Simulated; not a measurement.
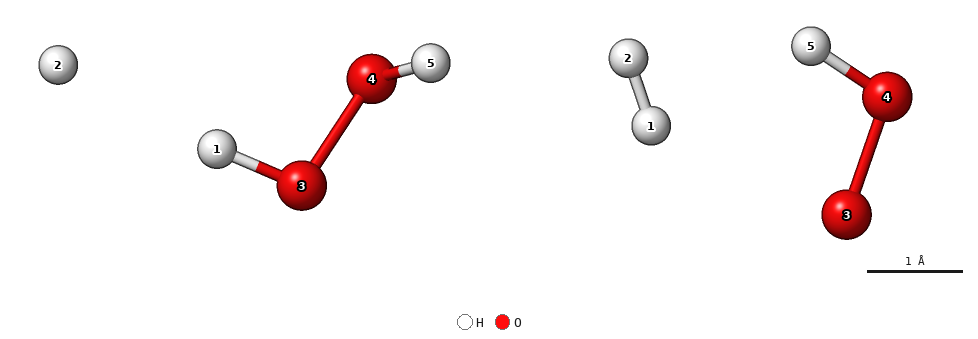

Two geometries of H3O2 (multiplicity 2), drawn at one scale. One is the start of a relaxation, the other its converged end. Style: ball-and-stick. Shown at a tilt.

The calculation used an electronic-structure code, UKS r2SCAN-D4/def2-SVP. (collinear spin; force threshold 0.03 eV/Å; at most 50 steps)

Which one is relaxed?

Answer. The right one is the relaxed one. The run was meant to prepare an end point of a later path (reaction) calculation, from a guessed geometry; whether the relaxed structure still is that end point isn't judged here. Over 28 accepted moves (34 points after the start) the energy falls by 22.7 kcal/mol. The largest force component goes from 0.13 to 0.029 eV/Å. The line search rejected the trial steps at points 4, 9, 18, 20, 26, 31 of the run, counted from 0. The largest move after the best rigid fit is that of H5, 1.17 Å. Largest moves by element: H 1.17 Å, O 0.72 Å. Near-neighbour distances that change, for instance: H1–O3 0.973 → 2.313 Å, H1–H2 1.919 → 0.763 Å, O3–O4 1.447 → 1.313 Å, O4–H5 0.972 → 0.988 Å. New bonds form: H1–H2 (1.92 → 0.76 Å). Bonds break: H1–O3 (0.97 → 2.31 Å). Among the angles between lasting bonds that change: O3–O4–H5 100.3° → 105.0°.

Run time: the r2SCAN-D4/def2-SVP relaxation behind this (5 atoms in its input) took 63 s of wall time on one thread (processor not recorded). The command was `dft run input.yaml --threads 1 --pin off --max-ram 2048MiB --backend cpu --events-out ev --progress --plain --runs-dir out`. The program was a development build.
